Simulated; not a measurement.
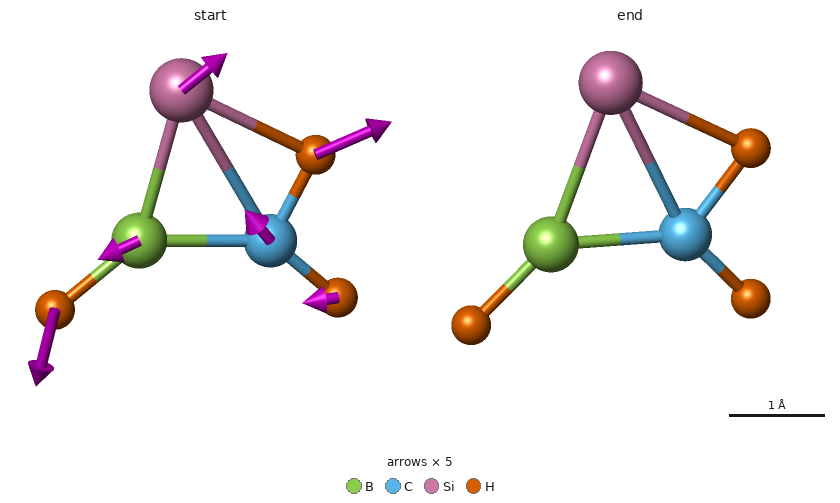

The structure of CH₃BSi before (left) and after (right) a relaxation, at one scale. The purple arrows give the displacements, 5 times their true length.

Style: ball-and-stick. Shown at a tilt.

Computed with RKS PBE-D4/def2-SVP. Set-up: force threshold 0.03 eV/Å; at most 250 steps.

What changed between the two?

The atom that moves furthest after the best rigid fit is an H atom (0.18 Å). Largest moves by element: H 0.18 Å, Si 0.13 Å, C 0.10 Å, B 0.10 Å. Near-neighbour distances that change, for instance: B–Si 1.754 → 1.914 Å, C–H 1.060 → 1.162 Å, C–Si 2.120 → 2.046 Å, H–Si 1.746 → 1.812 Å. Bond angles that change, for instance: B–C–H 110.2° → 125.2°, Si–B–H 141.9° → 153.5°, C–H–Si 95.0° → 83.9°. After 5 geometry steps the energy has fallen by 0.781 eV. Largest force component: 3.1 eV/Å at the start, 0.011 eV/Å at the end.

The run behind this (6 atoms in its input) needed 4.9 s on 2 threads of Arm Neoverse V1. Command: `dft run in.yaml --threads 2 --pin off --events-out ev --progress --plain --max-ram 4352MiB`. The host was shared, and the program was a development build.
